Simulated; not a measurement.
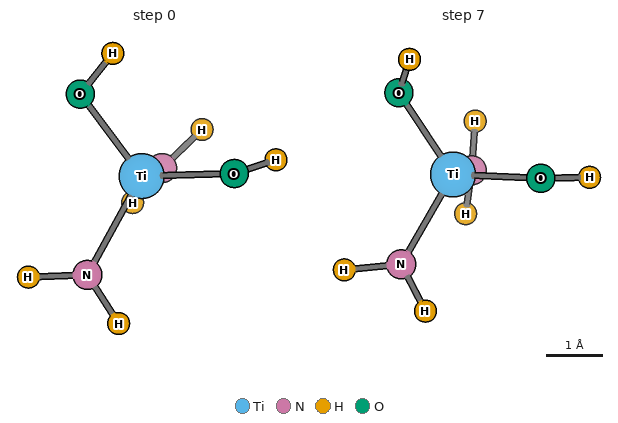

The structure of TiN₂H₆O₂ before (left) and after (right) a relaxation, at one scale.

Style: ball-and-stick. Shown from a free direction.

The run prepares the start of a later molecular dynamics calculation, from a guessed geometry.

All numbers below come from RKS PBE/def2-SVP.

Input file:
```yaml
crystal:
  periodic: [false, false, false]
  atoms:
    - { symbol: Ti, position_ang: [0.0, 0.0, 0.0] }
    - { symbol: "N", position_ang: [0.0, 0.0, 2.06] }
    - { symbol: H, position_ang: [-0.877, -0.2713, 2.59] }
    - { symbol: H, position_ang: [0.877, 0.2713, 2.59] }
    - { symbol: "N", position_ang: [1.9426, 0.0, -0.686] }
    - { symbol: H, position_ang: [2.4408, -0.918, -0.8667] }
    - { symbol: H, position_ang: [2.4438, 0.918, -0.8582] }
    - { symbol: O, position_ang: [-0.9043, 1.5667, -0.6394] }
    - { symbol: H, position_ang: [-1.8621, 1.336, -0.8617] }
    - { symbol: O, position_ang: [-0.9043, -1.5667, -0.6394] }
    - { symbol: H, position_ang: [-1.359, -2.0324, 0.133] }
basis:
  gaussian: { orbitals: def2-SVP }
hamiltonian:
  xc: pbe
relax:
  f_tol: 0.02
  max_steps: 40
```

Launched with:
```bash
dft run input.yaml --threads 2 --pin off --max-ram 3072MiB --backend cpu --events-out ev --progress --plain --runs-dir out
```

### Describe what moved and what it gained.

The largest move after the best rigid fit is that of H3, 0.66 Å. By element the largest moves are H 0.66 Å, O 0.24 Å, N 0.23 Å, Ti 0.08 Å. Some distances before and after: Ti1–N2 2.060 → 1.895 Å, Ti1–O10 1.919 → 1.815 Å, O10–H11 1.010 → 0.972 Å, N2–H4 1.060 → 1.025 Å. Bond angles that change, for instance: Ti1–O8–H9 109.5° → 125.6°, Ti1–O10–H11 109.5° → 124.3°, H6–N5–H7 120.0° → 109.6°. Among other motions, groups turn about Ti1–N2 by about 40°, Ti1–O8 by about 35°. The energy falls by 1.169 eV in 7 geometry steps. The largest force component goes from 2 to 0.018 eV/Å. Cost: 9.1 s on 2 threads of AMD EPYC 9R45 96-Core Processor (Zen 5), on a shared host, peak memory 0.19 GiB.
